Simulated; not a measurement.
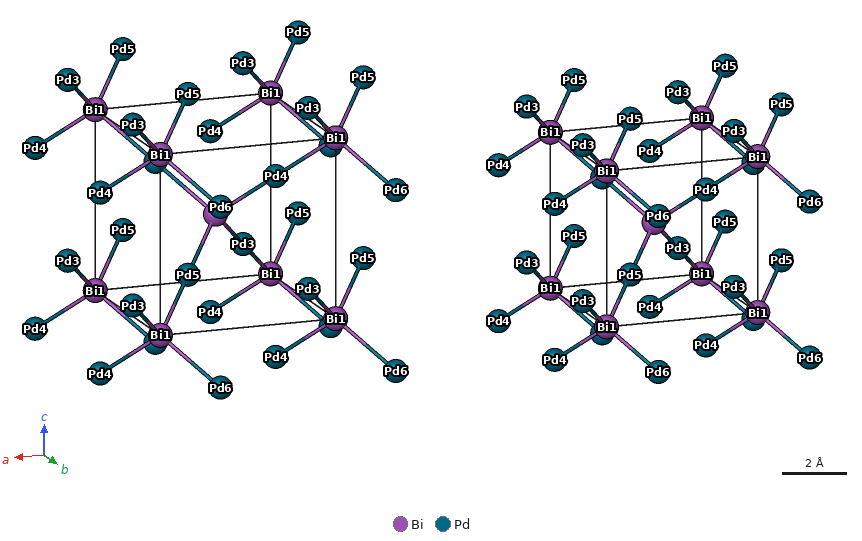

Two geometries of solid BiPd2 (built on the cuprite_224 type) (coarse preliminary run), drawn at one scale. One is the start of a relaxation, the other its converged end. A ball-and-stick model of the cell of the calculation, seen from a free direction.

Method: DFT PBE, scalar-relativistic, plane waves, PAW. Settings: plane-wave cutoff 420 eV; k-point mesh 4 × 4 × 4; occupations gaussian; smearing width 0.1 eV; no spin polarisation; cell and atoms relaxed; force threshold 0.04 eV/Å; at most 70 steps.

Which geometry has the lower energy?

The left one is the relaxed one. Case: cuprite type (Pn-3m, No. 224). No atom moves by more than 0.005 Å relative to the cell. The drawn cell changes as follows: a = b = c 5.116 → 5.933 Å (+16.0 %); the volume changes by +56.0 %. Among the contacts that change: Bi–Pd 2.215 → 2.569 Å. The space group stays Pn-3m (No. 224). After 6 accepted moves (8 points after the start) the energy has fallen by 8.104 eV per cell of the calculation. All forces vanish by symmetry, so only the cell relaxes. Pressure: 53.66 GPa at the start and 0.07 GPa at the end. The SCF was repeated twice at an unchanged geometry on a basis and grid sized afresh for the cell, which shifted the energy by 0.253 eV per cell of the calculation at most.

Run time: the PBE cell relaxation behind this (6 atoms in its input) took 75 s (wall time) on one thread of Arm Neoverse V1, with a peak memory of 0.46 GiB. The command was `dft run input.yaml --threads 1 --pin off --max-ram 2560MiB --backend cpu --events-out ev --progress --plain --runs-dir out`. The host was shared with other jobs. The program was a development build.
